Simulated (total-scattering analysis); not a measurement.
# Partial pair functions of liquid La₄Ti₉O₂₄

Liquid La₄Ti₉O₂₄ at 2000 K, in a periodic box of 74 atoms; ab initio molecular dynamics, DFT, PBE-D3(BJ), plane waves, PAW, Langevin thermostat, no spin, fixed volume, run in the unnamed code. The density is 4.60 g/cm³, the mean pressure 4.6 GPa. All curves are averages over 0.8 ps. That is long enough for bond lengths and angles, too short for slow changes of the network. How it was made: a classical melt of Nd4Ti9O24 with the elements renamed and the cell rescaled, then run at 2800 K with the same functional and set to 2000 K at once.

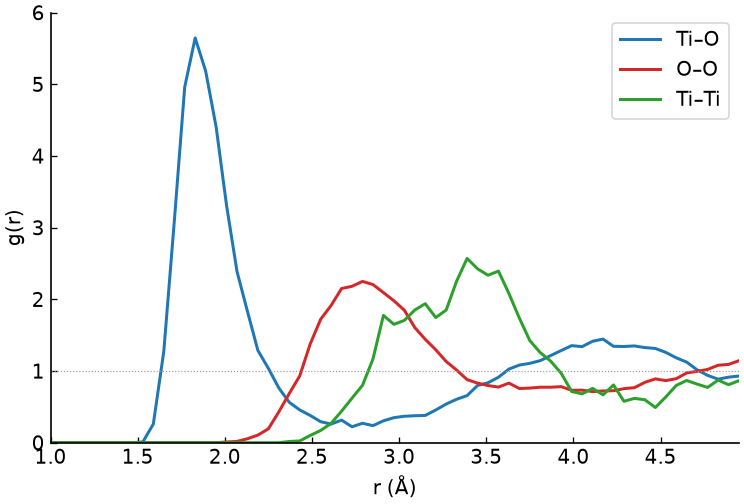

The Ti–O curve has its first peak at 1.83 Å and its first minimum at 2.78 Å. Counting up to there gives 5.38 O atoms around each Ti. The count from the other side follows from the composition: 5.38 × 0.243/0.649 = 2.02 Ti around each O. g(r) doesn't fall to zero there (it stays at 0.26), so the count depends somewhat on where the shell is taken to end. Pairs with La aren't drawn. O–O and Ti–Ti pairs mostly aren't bonded: their first peaks are distances between second neighbours. Where g is still large at the end of a shell, the count depends much on where that end is set.

```
pair a–b  first peak (Å)  end of the first shell (Å)  g there  b around a  a around b
    Ti–O            1.83                        2.78     0.26        5.38        2.02
     O–O            2.80                        4.16     0.72       13.51       13.51
   Ti–Ti            3.41                        4.42     0.58        6.49        6.49
```

Values given without a source come from calculations.

Run time: 1.9 h on 4 threads of Arm Neoverse V1, shared host (unnamed code, dynamics of 706 steps, PBE-D3(BJ), La4Ti9O24, 74 atoms, k-mesh 1×1×1, cutoff 330 eV).
